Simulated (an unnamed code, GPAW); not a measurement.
# Ballistic transport through ethane-1,2-dithiol between two Pt chains, from relaxation to T(E), part 2 of 4

How well does ethane-1,2-dithiol between two Pt chains conduct once its atoms have relaxed, and how much do cheaper levels lose?

GPAW 26.7.0 and the unnamed code; unnamed-code plane waves; relaxation of the junction with the lead ends held; PAW set soft_1 (the session's first sound run).

So far. Step 2 (Relaxation): The relaxation lowered the energy of the cell by 1.90 eV.

### Step 3. Plane-wave reference (PBE)

A plane-wave run comes first: its basis does not favour the atoms, so it serves as the reference for the orbital bases.

This step: unnamed-code plane waves; Landauer transmission by layers, zero bias; PAW set soft_1 (unnamed code).

Input file input.yaml:

```yaml
crystal:
  lattice:
    - [9.3397559118, 0.0, 0.0]
    - [0.0, 9.0, 0.0]
    - [0.0, 0.0, 43.1273871298]
  atoms:
    - { symbol: Pt, position: [0.5, 0.5, 0.0278245468] }
    - { symbol: Pt, position: [0.5, 0.5, 0.0834736403] }
    - { symbol: Pt, position: [0.5, 0.5, 0.1391227338] }
    - { symbol: Pt, position: [0.5, 0.5, 0.1947718273] }
    - { symbol: Pt, position: [0.5, 0.5, 0.2504209209] }
    - { symbol: Pt, position: [0.5, 0.5, 0.3060700144] }
    - { symbol: Pt, position: [0.4640279127, 0.3887066051, 0.3559193947] }
    - { symbol: Pt, position: [0.5408309811, 0.4751840449, 0.406286594] }
    - { symbol: S, position: [0.5420186839, 0.3965403552, 0.4538093543] }
    - { symbol: H, position: [0.6398866465, 0.4657603309, 0.5179471202] }
    - { symbol: H, position: [0.52073601, 0.640013354, 0.4793436792] }
    - { symbol: C, position: [0.4763967403, 0.529390233, 0.4839766249] }
    - { symbol: C, position: [0.5227116886, 0.4708854877, 0.5160061411] }
    - { symbol: H, position: [0.4785731572, 0.3601520744, 0.52061351] }
    - { symbol: H, position: [0.3592197615, 0.5347594339, 0.4820577105] }
    - { symbol: S, position: [0.4566396787, 0.603445619, 0.5461840869] }
    - { symbol: Pt, position: [0.4584735141, 0.5248038796, 0.5937065258] }
    - { symbol: Pt, position: [0.5345477413, 0.6118077739, 0.6440845897] }
    - { symbol: Pt, position: [0.5, 0.5, 0.6939299856] }
    - { symbol: Pt, position: [0.5, 0.5, 0.7495790791] }
    - { symbol: Pt, position: [0.5, 0.5, 0.8052281727] }
    - { symbol: Pt, position: [0.5, 0.5, 0.8608772662] }
    - { symbol: Pt, position: [0.5, 0.5, 0.9165263597] }
    - { symbol: Pt, position: [0.5, 0.5, 0.9721754532] }
kpoints:
  mp_grid: { grid: [1, 1, 2] }
hamiltonian:
  xc: pbe
  pseudopotentials: { kind: paw, paw: { folder: soft_1 } }
scf:
  occupations: { method: fermi_dirac, width: 0.1 }
output:
  transmission:
    leads: [[0, 1]]
    e_range: [-2, 2]
    de: 0.025
    kmesh: [1, 1]
    reduced_basis: true
  write_potential: true
  write_density: true
  volumetric_format: npy
  elf: true
```

On the command line:

```console
$ dft run input.yaml --threads 4 --pin off --max-ram 8192MiB --backend cpu --events-out ev --progress --plain --runs-dir out
```

Numbers of over 12 decimals in the logs are rounded to 6 here.

The program printed:

```text
[...]
Crystal: 24 atoms, lattice volume = 3625.193 Å³
Basis set: ecut = 420 eV, 70841 PW (Γ)
Bands: 188, of which v1, the nominal top of the filled ones, is band 156 counted from 1 (155 counted from 0)
Symmetry: 1 space group operations
[...]
k-points: 2
[...]
SCF iter   1: F=—  HF=-202734.107562 eV  |F-HF|=—  |Δ(HF+E_count)|=         —  Δρ=2.95e-2  dr2=3.59e1  ethr=3.10e-3  ⟨swp⟩=8.0  Hψ=1656  notcnv=0  defer=11
[...]
SCF iter  13: F=-202725.433491 eV  HF=-202725.433491 eV  |F-HF|=5.60e-8  |Δ(HF+E_count)|=   8.20e-8  Δρ=1.08e-6  dr2=9.09e-8  ethr=3.21e-11  ⟨swp⟩=18.5  Hψ=1402  notcnv=0
SCF 1 converged in 13 iterations: F = -202725.433491 eV  dr2 = 9.09e-8
[...]
transmission: 54 of 324 steps passed
transmission: 108 of 324 steps passed
[...]
transmission: 324 of 324 steps passed
WARN: The output density's exchange-correlation potential varies sharply where the density is thin. Do not read a vacuum level from v_tot or v_xc, or from such a field of the output density. On a cell that repeats whose density bears no net charge and no dipole along the vacuum's axis use v_es (v_loc + v_h of the components); under efield.dipole_correction with no amplitude use v_es + v_field, which holds any externa [...]
SCF converged after 13 iterations
Free energy (F): -202725.433491 eV
[...]
Internal energy: -202724.341723 eV  (E = F + TS)
E sigma→0 (E₀):  -202724.887607 eV
Entropy (-TS):   -1.091769 eV (-45.490 meV/atom)
Fermi energy:    -3.818760 eV
[...]
--- Band table (eV) ---
  k-point 0: bands = [... 152 lower, -4.0564, -3.9559, -3.8976, -3.8966, -3.8473, -3.6788, -3.6482, -3.6426, ... 28 higher]
  k-point 1: bands = [... 152 lower, -4.0830, -3.9124, -3.9006, -3.8758, -3.8044, -3.6935, -3.6820, -3.6295, ... 28 higher]
--- Transmission ---
  basis      : 737 plane waves across, 54 finite elements along
  points     : 1, standing for a mesh of 1 x 1
  filling    : by the input's occupations and mesh, since the crystals that have channels conduct as metals do. If one of these is a semiconductor, that mesh has misplaced its level
  energies   : 161 from -2.000000 to 2.000000 eV about the Fermi level, 0.025000 eV apart; the leads are filled to 0.000000 eV, and channels, transmission and decay are at 0.000000 eV
  crystal 0  : Pt1, at the sites [0, 1], period 2.4000 Å, over 28.80 Å; its Hamiltonian steps by up to 7.6 meV
    offset         : up to 0.0000 Å between an atom of the period and one for which it stands
    filled         : 5.8 meV under the level at which it is neutral
    channels       : 4.000000e0 a spin
    conductance    : 3.6870e14 S/m² at 300 K; may be off by some 0.0 % by where its bands' edges are placed, 0.0 % from the distance to neutral
  junction   : crystal 0 to crystal 0, 0.70 to 41.43 Å
    transmission   : 4.343370e-1 a spin
    error estimate : 8.096154e-5 a spin from the reduction of the transverse basis, at the most 4.844396e-3 at -1.150000 eV
    conductance    : 3.8534e13 S/m² at 300 K (3.8543e13 on every other energy)
    error estimate : 0.0 % from the energy spacing and 0.0 % from band edges of the leads and from resonances (wavevectors taken as independent; lower de), 0.0 % from the reduction of the transverse basis, 3.5 % from the steps of its leads' Hamiltonians or their offsets (lay more layers), 1.0 % from the distance to neutral
    resistance     : 2.3239e-2 Ω µm² beyond half of each lead's own
```

It took 3.5 min on 4 threads of Arm Neoverse V2, shared host; peak memory 6 GiB.

Numbers from this step:

```
free energy                                             : -202725.4335 eV
lead level                                              : 0 eV from the Fermi level
transmission at the Fermi level (one spin)              : 0.4343
open channels of the lead at the Fermi level (one spin) : 4
step of the potential along the lead                    : 7.6 meV
offset of the lead                                      : 0 Å
filling of the lead less its bulk value, in size        : 5.8 meV
conductance                                             : 0.4180 G₀
```

One spin. Transmission, zone mean against energy, zero at the Fermi level:

```
energy (eV)  transmission, zone mean
     -2.000                   0.0149
     -1.800                   0.0692
     -1.625                    0.988
     -1.600                    0.842
     -1.400                    0.179
     -1.200                    0.237
     -1.100                    0.634
     -1.000                    0.346
     -0.800                    0.213
     -0.600                    0.200
     -0.400                    0.252
     -0.200                    0.273
      0.000                    0.434
      0.050                    0.461
      0.200                    0.227
      0.400                   0.0747
      0.600                   0.0979
      0.800                    0.218
      1.000                   0.0892
      1.200                   0.0515
      1.400                   0.0362
      1.600                   0.0293
      1.800                   0.0264
      2.000                   0.0264
```

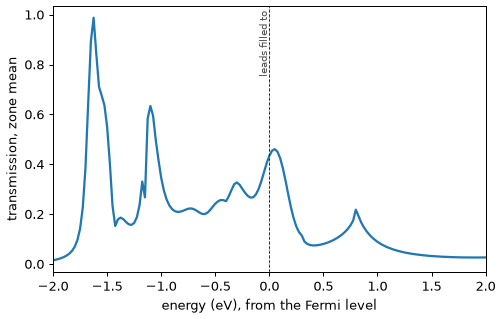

Transmission, zone mean against energy.

One spin. The open channels, zone mean by energy, zero at the Fermi level:

```
energy (eV)  open channels, zone mean
     -2.000                         3
     -1.800                         3
     -1.600                         4
     -1.400                         6
     -1.200                         6
     -1.000                         6
     -0.800                         6
     -0.600                         6
     -0.400                         4
     -0.200                         4
      0.000                         4
      0.200                         4
      0.400                         3
      0.600                         3
      0.800                         2
      1.000                         1
      1.200                         1
      1.400                         1
      1.600                         1
      1.800                         1
      2.000                         1
```

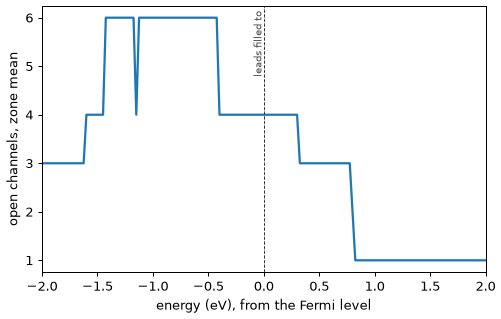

Open channels, zone mean against energy.

Crystal 0, spin -, k parallel (0, 0); distinct values, listed up to 1.5 1/Å. Im kz of the slowest decaying states against energy, zero at the Fermi level:

```
energy (eV)  decay 1 (Å⁻¹)  decay 2 (Å⁻¹)  decay 3 (Å⁻¹)  decay 4 (Å⁻¹)
    -2.0000          0.385          0.614          0.615           1.39
    -1.7500          0.236          0.471          0.471           1.37
    -1.5000          0.223          0.224           1.34           1.35
    -1.2500           1.32           1.33           1.36           1.46
    -1.0000           1.30           1.30           1.33           1.44
    -0.7500           1.27           1.28           1.31           1.42
    -0.5000           1.25           1.25           1.28           1.39
    -0.2500          0.308          0.308           1.22           1.23
     0.0000          0.469          0.469           1.19           1.20
     0.2500          0.572          0.572           1.17           1.18
     0.5000          0.197          0.648           1.14           1.15
     0.7500          0.293          0.708          0.708           1.11
     1.0000          0.113          0.116          0.360          0.757
     1.2500          0.162          0.164          0.412          0.799
     1.5000          0.193          0.194          0.454          0.834
     1.7500          0.212          0.213          0.489          0.865
     2.0000          0.224          0.224          0.519          0.892
```

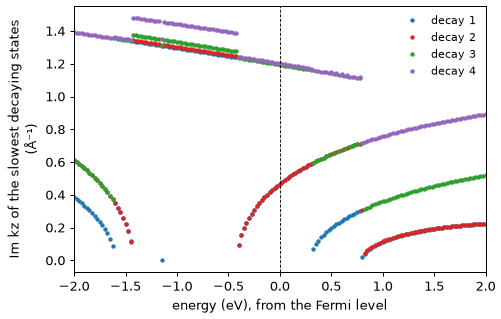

Im kz of the slowest decaying states against energy.

Crystal 0, spin -, k parallel (0, 0). Re kz of states that move upwards against energy, zero at the Fermi level:

```
energy (eV)  channel 1 (Å⁻¹)  channel 2 (Å⁻¹)  channel 3 (Å⁻¹)  channel 4 (Å⁻¹)  channel 5 (Å⁻¹)  channel 6 (Å⁻¹)
     -2.000           -0.642           -0.641            0.726                -                -                -
     -1.500           -0.545           -0.543            0.199            0.779                -                -
     -1.000           -0.452           -0.451            0.484            0.612            0.613            0.839
     -0.500           -0.360           -0.359            0.652            0.922             1.08             1.08
      0.000           -0.265           -0.263            0.766             1.06                -                -
      0.500           -0.151           -0.149            0.840                -                -                -
      1.000            0.895                -                -                -                -                -
      1.500            0.942                -                -                -                -                -
      2.000            0.985                -                -                -                -                -
```

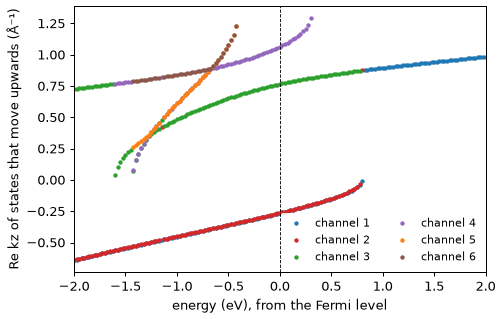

Re kz of states that move upwards against energy.

The electrostatic potential energy of an electron (with the applied field's), less the Fermi level, planar mean oscillates, so the rows of the table below give means over windows of 2.3 Å about each position, cut where the curve ends. Its first 14 maxima inside the range that stand out by 2 % of the span (Å: eV): 2.4: 5.73, 4.7: 5.72, 7.2: 5.72, 9.6: 5.68, 11.9: 5.64, 14.2: 5.30, 16.4: 5.19, 18.5: 5.10, 20.3: 4.27, 21.6: 4.68, 22.9: 4.27, 24.6: 5.10, 26.7: 5.20, 28.9: 5.30. Its first 14 minima: 1.2: 3.90, 3.6: 3.90, 6.0: 3.89, 8.3: 3.87, 10.8: 3.84, 13.2: 3.74, 15.4: 3.63, 17.5: 3.53, 19.7: 4.01, 20.8: 3.66, 22.3: 3.66, 23.4: 4.01, 25.6: 3.53, 27.7: 3.63.

Table of electrostatic potential energy of an electron (with the applied field's), less the Fermi level, planar mean by z; means over each step:

```
z (Å)  electrostatic potential energy of an electron (with the applied field's), less the Fermi level, planar mean (eV)
 1.15                                                                                                              4.78
 3.45                                                                                                              4.78
 5.75                                                                                                              4.78
 8.05                                                                                                              4.76
10.35                                                                                                              4.75
12.65                                                                                                              4.69
14.95                                                                                                              4.44
17.25                                                                                                              4.35
19.55                                                                                                              4.35
21.85                                                                                                              4.11
24.15                                                                                                              4.42
26.45                                                                                                              4.31
28.75                                                                                                              4.40
31.05                                                                                                              4.76
33.35                                                                                                              4.81
35.65                                                                                                              4.82
37.95                                                                                                              4.84
40.25                                                                                                              4.83
42.55                                                                                                              4.51
```

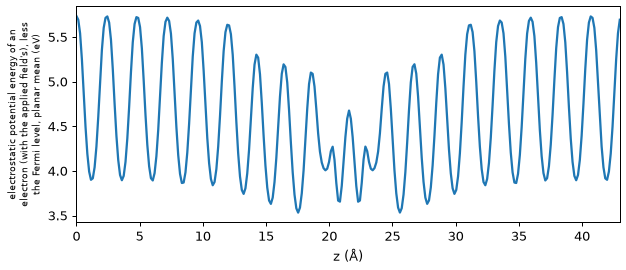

Electrostatic potential energy of an electron (with the applied field's), less the Fermi level, planar mean, plotted against z.

The valence density, planar mean oscillates, so the rows of the table below give means over windows of 5 Å about each position, cut where the curve ends. Its first 14 maxima inside the range that stand out by 2 % of the span (Å: e/Å³): 1.2: 0.189, 3.6: 0.190, 6.0: 0.190, 8.3: 0.188, 10.8: 0.190, 13.2: 0.190, 15.4: 0.189, 17.5: 0.191, 20.7: 0.0697, 22.4: 0.0697, 25.6: 0.191, 27.7: 0.189, 29.9: 0.190, 32.3: 0.190. Its first 14 minima: 2.4: 0.0218, 4.7: 0.0219, 7.2: 0.0217, 9.6: 0.0217, 11.9: 0.0222, 14.2: 0.0292, 16.4: 0.0277, 18.7: 0.0293, 21.6: 0.0348, 24.4: 0.0293, 26.7: 0.0277, 28.9: 0.0292, 31.2: 0.0222, 33.5: 0.0217.

Valence density, planar mean against z; means over each step:

```
z (Å)  valence density, planar mean (e/Å³)
    0                               0.0866
    5                               0.0867
   10                               0.0873
   15                                0.103
   20                               0.0606
   25                               0.0731
   30                                0.102
   35                               0.0918
   40                               0.0898
```

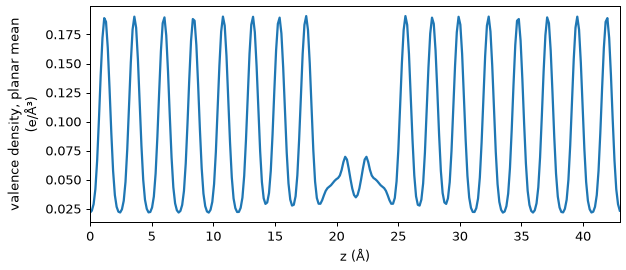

Valence density, planar mean against z.

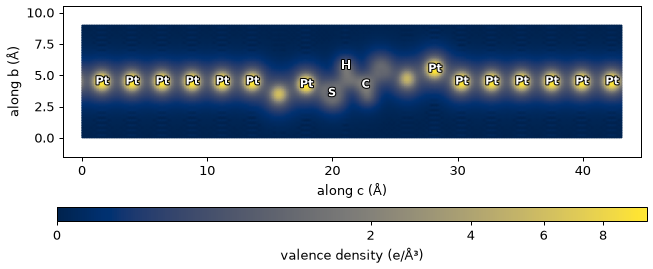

Valence density in the cb plane at fractional x = 0.521, with atoms of Pt and S and H and C within 0.2 Å of it. It is the smooth field of the valence electrons, not physical close to the nuclei. The colour scale is stretched toward low values.

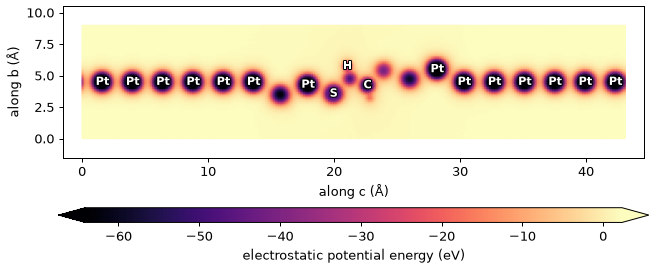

Electrostatic potential energy in the cb plane at fractional x = 0.521, with atoms of Pt and S and H and C within 0.2 Å of it. With pseudopotentials it is smooth inside the atoms' cores, unlike the true potential.

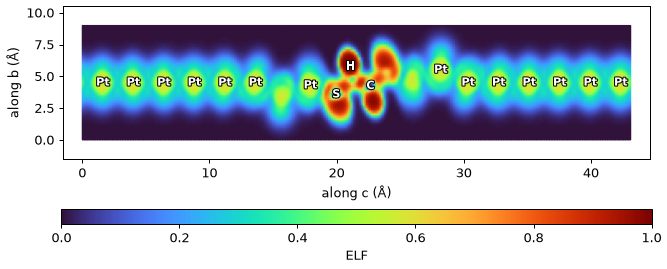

ELF in the cb plane at fractional x = 0.521, with atoms of Pt and S and H and C within 0.2 Å of it. It is the smooth field of the valence electrons, not physical close to the nuclei.

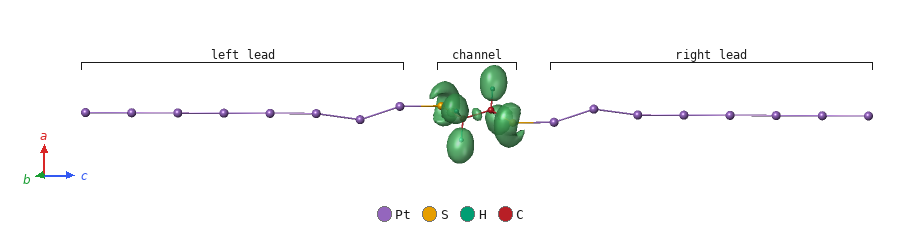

Surface of ELF = 0.85.

T at the Fermi level is 0.434 of 4 open channels a spin, without spin-orbit coupling, which is large for these atoms.

[end of part 2 of 4]

[Logs are printed without paths, hosts, clocks, repeated set-up lines and the standing remarks that a program may print on its own settings, such as how far it seeks lower states.]

[Hosts, paths, dates, database ids (printed as entryN), source tags and the programs' standing remarks are cut or masked in the printed files.]
